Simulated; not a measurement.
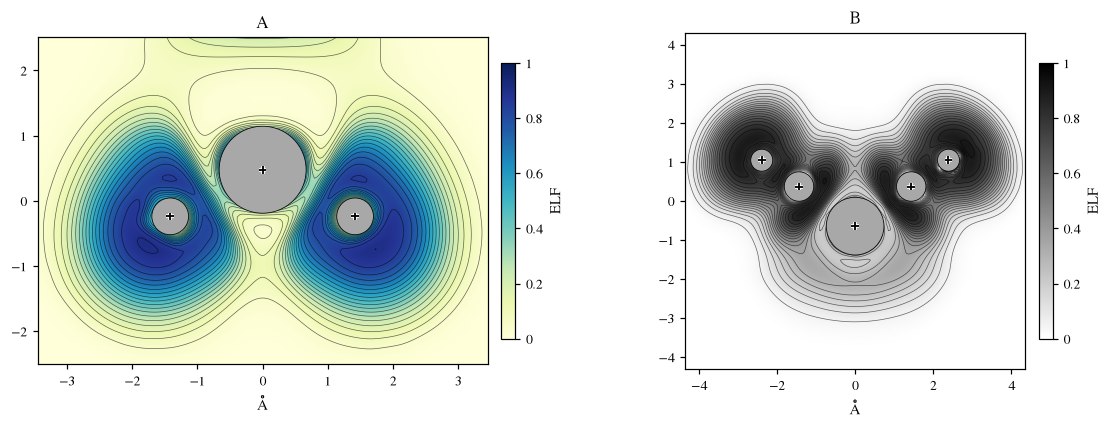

The ELF of 2 systems, each on a plane through atoms (crosses mark nuclei in the plane; grey discs cover the cores).

Method: RKS PBE0-D4/def2-TZVPD.

System 1: MnO$_{2}$ (charge −1), the molecular plane. Geometry: PBE0-D4/def2-TZVPD.

```yaml
atoms:
  - { symbol: Mn, position_ang: [-0.0962, -0.3585, 0.2993] }
  - { symbol: O, position_ang: [-0.9060, -0.3299, -1.0662] }
  - { symbol: O, position_ang: [1.0022, 0.6885, 0.7669] }
```

System 2: C$_{4}$CoO$_{4}$ (charge −1), the plane of atoms C2, Co1 and C8. Geometry: r2SCAN-D4/def2-SVPD.

```xyz
9

Co    0.0009   -0.0009   -0.0005
C    -0.0010   -0.0101    1.7584
O    -0.0030   -0.0147    2.9263
C     1.6600   -0.0069   -0.5853
O     2.7616   -0.0106   -0.9732
C    -0.8206    1.4435   -0.5770
O    -1.3670    2.4026   -0.9586
C    -0.8369   -1.4280   -0.5970
O    -1.3941   -2.3748   -0.9932
```

Which map belongs to which system?

Answer. Panel A is system 1, MnO$_{2}$: the plane holds Mn and O. Mn–O (1.59 Å): the ELF peaks at about 0.80 in the valence shell of O, 0.5 Å from its nucleus, and drops to about 0.30 between the two atoms. Panel B is system 2, C$_{4}$CoO$_{4}$: the plane holds Co, C and O. C–O (1.17 Å): the ELF peaks at about 0.85 between the atoms; a multiple bond.

Run times: of two timed runs behind this (PBE0-D4/def2-TZVPD single point; inputs of 3 to 9 atoms), the shorter took 5.5 s of wall time and the longer 12 s, on 4 threads of Arm Neoverse N1 or Arm Neoverse V1. Launch command of the longer: `dft run in.yaml --threads 4 --pin off --events-out ev --progress --plain --max-ram 4787MiB`. The hosts were shared, so the times are rough. The program was a development build.
